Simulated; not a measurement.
# CaO: how the Seebeck coefficient falls with doping

CaO in the cubic space group Fm3̄m, a = 4.795 Å. Bands from the unnamed code (r²SCAN, 16 × 16 × 16 k-points) were interpolated to a fine mesh. The Boltzmann equation is solved for rigid bands with a constant relaxation time τ. The conduction bands were shifted up by 1.11 eV, to the HSE06 gap of 5.31 eV.

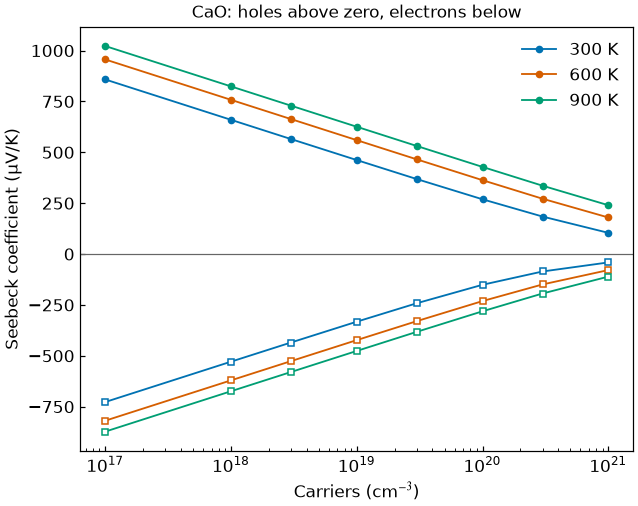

At 300 K and 10²⁰ carriers per cm³, S is 269 µV/K for holes and −151 µV/K for electrons. The larger value goes with the band edge that holds more states: the density-of-states masses at 300 K are 3.2 m_e for holes and 1.3 m_e for electrons, all valleys counted. Between 10¹⁸ and 10¹⁹ cm⁻³ |S| of holes falls by 198 µV/K, close to (k_B/e) ln 10 = 198 µV/K, the step per tenfold doping when carriers are few enough for Boltzmann statistics. Heating from 300 to 900 K raises |S| at every doping shown. A crystal with so wide a gap can hardly be doped like this; the curves show what its bands alone would give.

Unless a measurement is named, the values are calculated.

Wall times in the study that this comes from, which may hold more runs than are used here (unnamed code, r2SCAN, CaO, 2 atoms, cutoff 600 eV), all on 4 threads of Arm Neoverse V1, shared host:

| run | k-mesh | dense mesh | runs | wall time |
| --- | --- | --- | --- | --- |
| SCF | 6×6×6 | – | 1 | 0.76 s |
| cell relaxation | 8×8×8 | – | 2 | 1.9 to 3.5 s each |
| SCF, dense-mesh levels and bands, from a saved state | 8×8×8 | 16×16×16 | 1 | 2.3 s |
| SCF and states at listed k-points, from a saved state | 8×8×8 | – | 1 | 1.9 s |

Each time is that of one step. Some steps read the files of earlier runs, which need not all be listed here.
